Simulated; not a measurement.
# The band structure of AlCl₃ bilayer

AlCl₃ bilayer, with a = 5.942 Å in the plane. The bands below were computed with PBE (a plane-wave cutoff of 420 eV and 12 × 12 × 1 k-points). Zero is the top of the valence band.

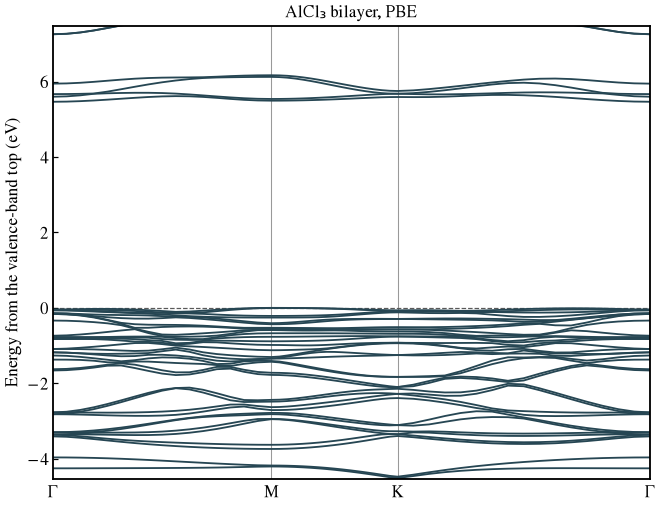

Along this path the valence-band top lies at M and the conduction-band bottom at Γ. The gap between them is 5.47 eV and indirect; the smallest vertical gap is 5.50 eV, at M. Another maximum, between Γ and K (about 31 % of the way from Γ), lies only 10 meV lower. The top valence bands (32 of them) reach down to −3.7 eV. Gaps from PBE tend to fall short of measured ones, often by a third or more.

Cost of the run (SCF, bands and DOS, PBE-D4, AlCl3, 16 atoms, k-mesh 12×12×1, cutoff 420 eV): 77 s of wall time on 4 threads of Intel Xeon Platinum 8488C (Sapphire Rapids), shared host.
